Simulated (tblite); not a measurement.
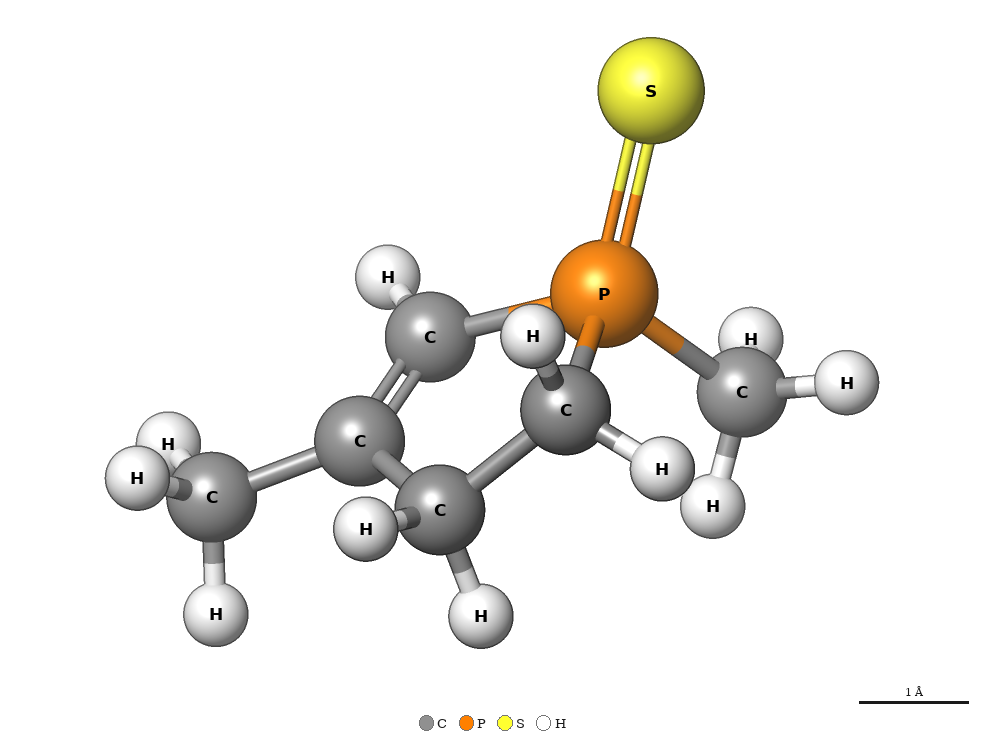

A ball-and-stick model of a molecule. Multiple sticks mark multiple bonds (one Kekulé form).

Computed geometry: GFN2-xTB optimisation. A GFN2-xTB frequency run at this geometry shows a minimum.

**What is the molecular formula?**

C6H11PS, 19 atoms: 6 carbon, 11 hydrogen, 1 phosphorus and 1 sulfur.

**Does it have rings?**

Independent rings (smallest set): 1 of 5 members.

**Name some functional groups or characteristic bonds that it holds.**

Among them: alkene.

**Give a SMILES string for it.**

CC1=C[P@@](C)(=S)CC1

The GFN2-xTB harmonic vibrations run behind this (19 atoms in its input) took 1.3 s on one thread of Arm Neoverse N1, with a peak memory of 0.18 GiB. The host was shared, so the time is rough.
